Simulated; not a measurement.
# Thickness series of a TaC/MoSe2/HfN junction, part 6 of 6

How fast does the current through TaC/MoSe2/HfN fall with each added layer? The lower electrode is TaC rock salt(111), the upper one HfN rock salt(111); the barrier is MoSe2 2H layers (two layers in the relaxed core). In the first transport cell, after relaxation, the nearest pair of electrode and barrier is C–Se at 3.30 Å, at a slant, too long for a bond, at the lower face and Hf–Se at 2.66 Å, along the normal, at the upper one. A gap without bonds adds to the barrier. All share a net of side 3.3 Å, which strains the lower electrode by +4.2 %, the upper one by +3.0 % and the barrier by +0.0 %, against typed lattice constants near PBE's. The first steps treat the bulk electrodes alone.

PBE+D3(BJ) DFT, plane waves, PAW files (the session's first sound run).

So far, transmission at the Fermi level (a spin, zone mean): step 5 (T(E) of the junction) 0.00231; step 6 (conductance on a fine mesh, 36 atoms) 0.00241; step 7 (conductance, atomic planes in the barrier 12, gap between the electrodes 27.66 Å) 6.2e-6.

## 9. A check of the settings (continued)

Level of this step: PBE DFT, plane waves, PAW files; ballistic transmission by layer matching between semi-infinite leads; changed: scf.initial_density.chi_scale = 0.0, crystal.symmetry = {"detect": false}.

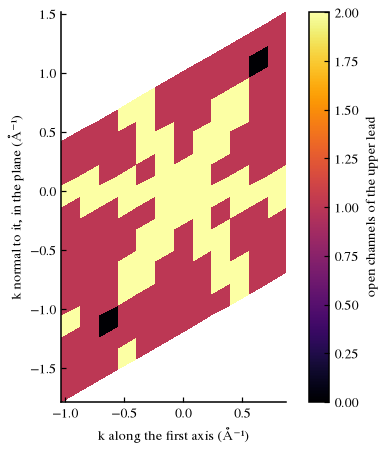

Open channels of the upper lead over k1 and k2. At 0.0000 eV from the Fermi level.

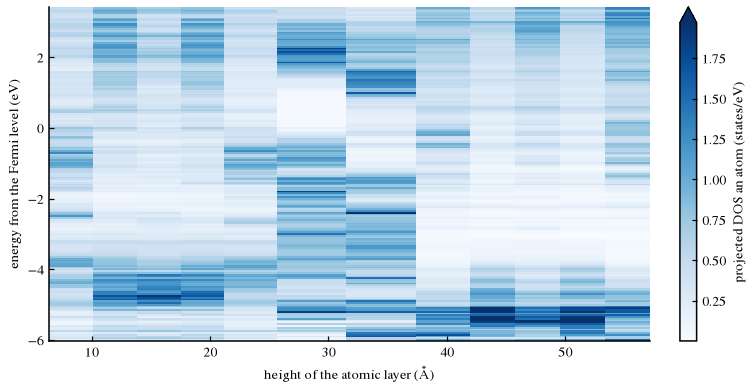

Projected DOS an atom over height of the atomic layer and energy from the Fermi level. Layers: C Ta C Ta C Ta C Ta C Ta C Ta C Ta C Se Mo Se Se Mo Se Hf N Hf N Hf N Hf N Hf N Hf N Hf N Hf; projections on atoms miss part of the total, and the computed bands can run out at the top of the range; a column is the mean of 3 neighbouring layers, the last of those left over.

The transmission at the Fermi level, both spins, is 0.00463 against 0.00463 in the twin: no change within 1 %, at 4.8 times the CPU time.

## 10. A repeat with changed settings

This step: PBE DFT, plane waves, PAW files; ballistic transmission by layer matching between semi-infinite leads; changed: output.transmission.kpoints = null, output.transmission.kmesh = [8, 8, 1].

This run repeats an earlier one, its twin (the conductance run, 6 atomic planes between the electrodes), with one setting changed (output.transmission.kmesh; files written aside). The setting was drawn as a possible misstep, on purpose. Where the input is shown as a difference, that is against the step before, not the twin.

File input.yaml:

```yaml
crystal:
  lattice:
    - [3.3, 0.0, 0.0]
    - [-1.65, 2.8578838325, 0.0]
    - [0.0, 0.0, 63.5120151378]
  atoms:
    - { symbol: C, position: [0.66666667, 0.33333333, 0.1102153661] }
    - { symbol: Ta, position: [0.0, 0.0, 0.1297162424] }
    - { symbol: C, position: [0.33333333, 0.66666667, 0.1492171186] }
    - { symbol: Ta, position: [0.66666667, 0.33333333, 0.1687179949] }
    - { symbol: C, position: [0.0, 0.0, 0.1882188712] }
    - { symbol: Ta, position: [0.33333333, 0.66666667, 0.2077197474] }
    - { symbol: C, position: [0.66666667, 0.33333333, 0.2272206237] }
    - { symbol: Ta, position: [0.0, 0.0, 0.2467215] }
    - { symbol: C, position: [0.33333333, 0.66666667, 0.2662223762] }
    - { symbol: Ta, position: [0.66666667, 0.33333333, 0.2857232525] }
    - { symbol: C, position: [0.0, 0.0, 0.3052241288] }
    - { symbol: Ta, position: [0.33333333, 0.66666667, 0.324725005] }
    - { symbol: C, position: [0.66666667, 0.33333333, 0.3442258813] }
    - { symbol: Ta, position: [0.0, 0.0, 0.3637267576] }
    - { symbol: C, position: [0.33333333, 0.66666667, 0.3769192089] }
    - { symbol: Se, position: [0.66666667, 0.33333333, 0.4194115864] }
    - { symbol: Mo, position: [0.33333333, 0.66666667, 0.4457608811] }
    - { symbol: Se, position: [0.66666667, 0.33333333, 0.4718950928] }
    - { symbol: Se, position: [0.33333333, 0.66666667, 0.5188662586] }
    - { symbol: Mo, position: [0.66666667, 0.33333333, 0.545146814] }
    - { symbol: Se, position: [0.33333333, 0.66666667, 0.5717009592] }
    - { symbol: Hf, position: [0.33333333, 0.66666667, 0.6135614221] }
    - { symbol: "N", position: [0.66666667, 0.33333333, 0.6298408494] }
    - { symbol: Hf, position: [0.0, 0.0, 0.6498365252] }
    - { symbol: "N", position: [0.33333333, 0.66666667, 0.6698322009] }
    - { symbol: Hf, position: [0.66666667, 0.33333333, 0.6898278766] }
    - { symbol: "N", position: [0.0, 0.0, 0.7098235523] }
    - { symbol: Hf, position: [0.33333333, 0.66666667, 0.7298192281] }
    - { symbol: "N", position: [0.66666667, 0.33333333, 0.7498149038] }
    - { symbol: Hf, position: [0.0, 0.0, 0.7698105795] }
    - { symbol: "N", position: [0.33333333, 0.66666667, 0.7898062553] }
    - { symbol: Hf, position: [0.66666667, 0.33333333, 0.809801931] }
    - { symbol: "N", position: [0.0, 0.0, 0.8297976067] }
    - { symbol: Hf, position: [0.33333333, 0.66666667, 0.8497932824] }
    - { symbol: "N", position: [0.66666667, 0.33333333, 0.8697889582] }
    - { symbol: Hf, position: [0.0, 0.0, 0.8897846339] }
kpoints:
  mp_grid: { grid: [12, 12, 1] }
scf:
  occupations: { method: fermi_dirac, width: 0.1 }
  max_iter: 150
hamiltonian:
  xc: pbe
output:
  transmission:
    kmesh: [8, 8, 1]
    e_range: [-0.26, 0.27]
    de: 0.0375
    leads: [[6, 8], [28, 30]]
```

The run is started by

```console
dft run input.yaml --threads 4 --pin off --max-ram 12288MiB --backend cpu --events-out ev --progress --plain --runs-dir out
```

Numbers of over 12 decimals in the logs are rounded to 6 here.

Output:

```text
Error: YAML parse error: error: line 52 column 5: invalid length 3, expected a tuple of size 2
  --> <input>:52:5
   |
50 | output:
51 |   transmission:
52 |     kmesh: [8, 8, 1]
   |     ^ invalid length 3, expected a tuple of size 2
53 |     e_range: [-0.26, 0.27]
54 |     de: 0.0375
   |
```

Run time: 0.02 s. Hardware: 4 threads of Arm Neoverse V1, shared host; peak memory 0.022 GiB.

The input was rejected at the start.

The program's message: “Error: YAML parse error: error: line 52 column 5: invalid length 3, expected a tuple of size 2”

The change that led to it: output.transmission.kmesh = [8, 8, 1].

## 11. What came out

| Item | Value |
| --- | --- |
| 1/G at 15.0 Å gap | 0.496 Ω um² |
| 1/G at 27.7 Å gap | 186 Ω um² |

Two thicknesses are at hand, so there is no fit; between them it falls as exp(−βd) with β = 0.47 Å⁻¹. At the Fermi level the layers of the barrier in the wide-window run (6 planes) hold from 0.034 to 0.47 states an eV and atom. The program's largest error estimate on these conductances is 100 %, from the leads' potential steps, in the run that gave 5.4e9 S/m², so that value may be off by a large factor, and what is derived from it shares the doubt. In 2 of these 2 runs a lead's potential steps by more than 25 meV, which the program flags as too much. No spin-orbit coupling, phonons, disorder or image charges enter; the interfaces are ordered, one cell wide and lattice-matched by strain. Semilocal gaps are too small, which can bring a band edge of the barrier nearer to the Fermi level than it is.

[Logs are printed without paths, hosts, clocks, repeated set-up lines and the standing remarks that a program may print on its own settings, such as how far it seeks lower states.]

[Hosts, paths, dates, database ids (printed as entryN), source tags and the programs' standing remarks are cut or masked in the printed files.]
